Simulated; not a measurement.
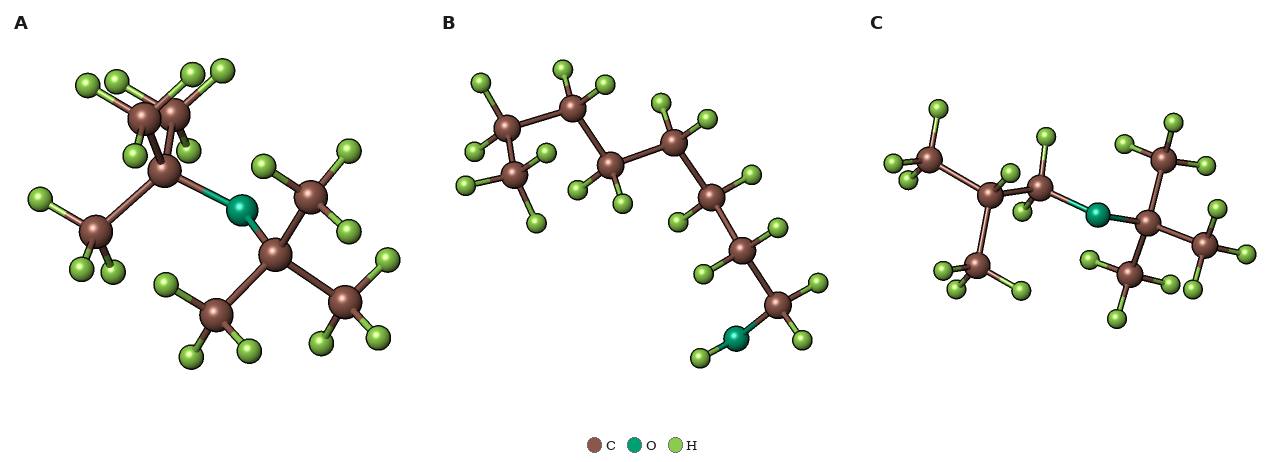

Source: calculation with the program.

### Match each picture to its SMILES.
(1) CCCCCCCCO
(2) CC(C)(C)OC(C)(C)C
(3) CC(C)COC(C)(C)C

A is (2), B is (1), C is (3).

Cost: 3 timed runs behind this (inputs of 27 atoms) needed 9 to 39 s of wall time each, on one NVIDIA H100 GPU, with 4 to 5 threads of AMD EPYC 7R13. The hosts and some GPUs were shared, and the program was a development build.
